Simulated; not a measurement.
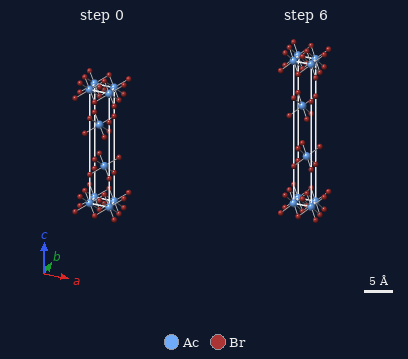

The structure of a crystal of AcBr2 (built on the CdCl2 type) (coarse preliminary run) before (left) and after (right) a relaxation, at one scale.

Style: ball-and-stick. Shown: the conventional cell (3 times the calculation's cell), slightly off an axis. Lengths and directions refer to the drawn axes.

Theory: DFT PBEsol, scalar-relativistic, plane waves, PAW. Set-up: plane-wave cutoff 600 eV; k-point mesh 6 × 6 × 6; occupations gaussian; smearing width 0.05 eV; no spin polarisation; cell relaxed at fixed volume; force threshold 0.04 eV/Å; at most 40 steps.

**What changed between the two?**

The energy falls by 139 meV per atom in 5 accepted moves (6 points after the start). The largest force component goes from 0.29 to 0.0025 eV/Å. Pressure: −3.50 GPa at the start and −0.39 GPa at the end. The SCF was repeated once at an unchanged geometry on a basis and grid sized afresh for the cell, which shifted the energy by 2.4 meV per atom at most. The largest moves relative to the cell, 0.23 Å, are those of Br atoms. Ac stays in place. The drawn cell changes at constant volume: a = b 4.710 → 4.206 Å (−10.7 %), c 21.360 → 26.779 Å (+25.4 %). Near-neighbour distances that change, for instance: Ac–Br 3.227 → 3.113 Å. Among the angles between lasting bonds that change: Ac–Br–Ac 93.7° → 85.0°, Br–Ac–Br 86.3° → 95.0°, Br–Ac–Br 93.7° → 85.0°. The space group stays R-3m (No. 166).

Limits of the set-up: an odd number of electrons was run without spin polarisation, which fails if the electron would localise.

Cost: a run of the PBEsol fixed-volume relaxation behind this (3 atoms in its input) took 26 s of wall time on 4 threads (processor not recorded). Command: `dft run input.yaml --threads 4 --pin off --max-ram 4096MiB --backend cpu --events-out ev --progress --plain --runs-dir out`. The program was a development build.
